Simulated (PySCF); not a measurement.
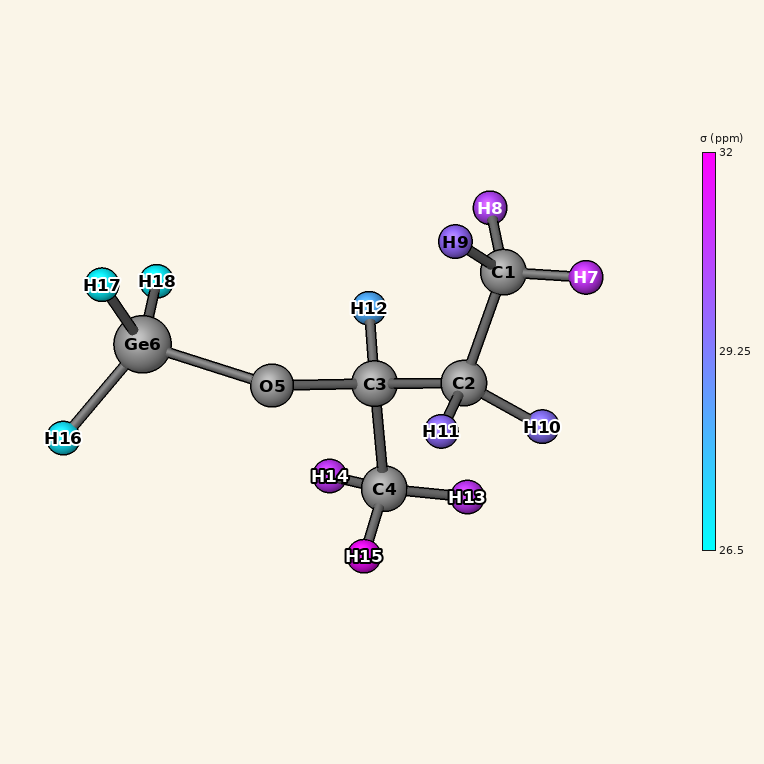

Atoms are coloured by their isotropic NMR shieldings (H only, the others grey). Geometry: a frame of a GFN2-xTB molecular-dynamics simulation, not a minimum. Properties computed with GIAO PBE0/pcSseg-1 NMR shielding, non-relativistic, gas phase (PySCF 2.14.0).

Which H atom is the most shielded (lowest chemical shift)?

H15 (31.75 ppm).

Which H atom is the least shielded (highest chemical shift)?

H17 (26.74 ppm).

How wide is the range of H shifts?

5.01 ppm.

Give the isotropic NMR shieldings of the H atoms atom by atom.

```
atom  σ (ppm)
  H7    30.86
  H8    30.47
  H9    29.71
 H10    29.49
 H11    29.62
 H12    28.22
 H13    30.78
 H14    30.79
 H15    31.75
 H16    26.98
 H17    26.74
 H18    26.81
```

Run time: the PBE0/pcSseg-1 NMR shielding run behind this (18 atoms in its input) took 73 s of wall time on one thread (processor not recorded).
